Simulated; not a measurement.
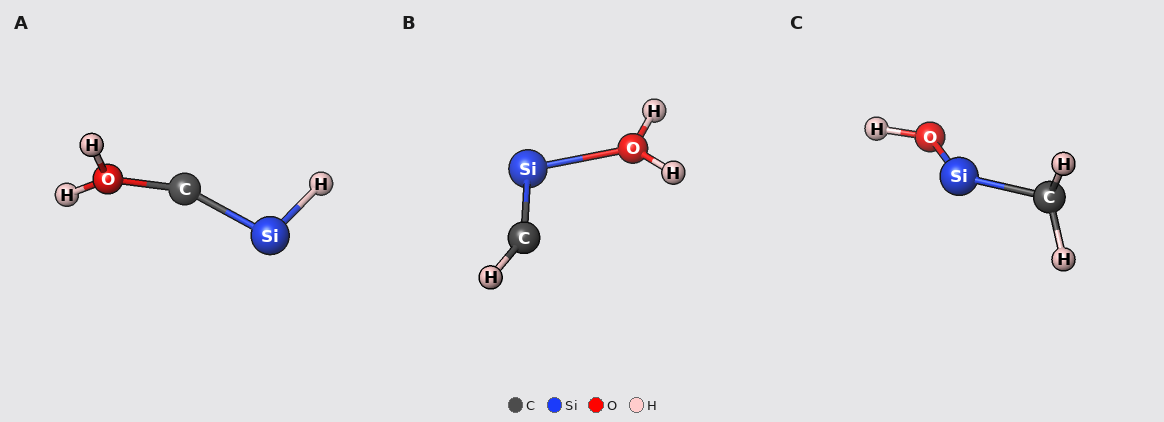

3 stationary structures of one formula. The species has charge +1 and is a spin singlet. Geometries: PBE0-D4/def2-TZVP. Electronic energies: RHF-CCSD(T) (frozen core)/def2-TZVPP, without zero-point energy. No frequency run is at hand to confirm each as a minimum.

Rank them by energy, lowest first.

Answer. C is lowest (Cs); B lies 212.8 kJ/mol above it (Cs), A lies 334.6 kJ/mol above it (Cs).

Cost: 3 timed runs behind this (CCSD(T)/def2-TZVPP; inputs of 6 atoms) took 13 to 25 s of wall time each, on 2 threads of Arm Neoverse V1. The hosts were shared, and the program was a development build.
